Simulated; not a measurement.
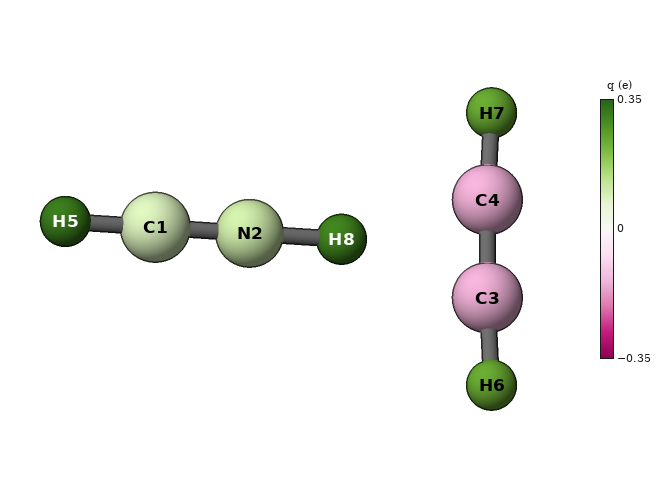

Atoms are coloured by their Mulliken charges. Charge +1, singlet. The computed structure is the end point of a PBE0-D4/def2-TZVP optimisation. No frequency run is at hand to confirm it as a minimum. Level of theory: RKS PBE0-D4/def2-TZVP.

> Which atom carries the highest charge (most positive or least negative)?

H5 (0.31 e).

> And the lowest?

C3, C4 (−0.15 e).

List the Mulliken charges.

```
atom  value (e)
  C1       0.09
  N2       0.11
  C3      −0.15
  C4      −0.15
  H5       0.31
  H6       0.24
  H7       0.24
  H8       0.30
```

Mulliken values depend strongly on the basis set and can even reverse the polarity of a bond.

Timing: the PBE0-D4/def2-TZVP run behind this (8 atoms in its input) took 19 s of wall time on 2 threads of Arm Neoverse V2. The host was shared, and the program was a development build.
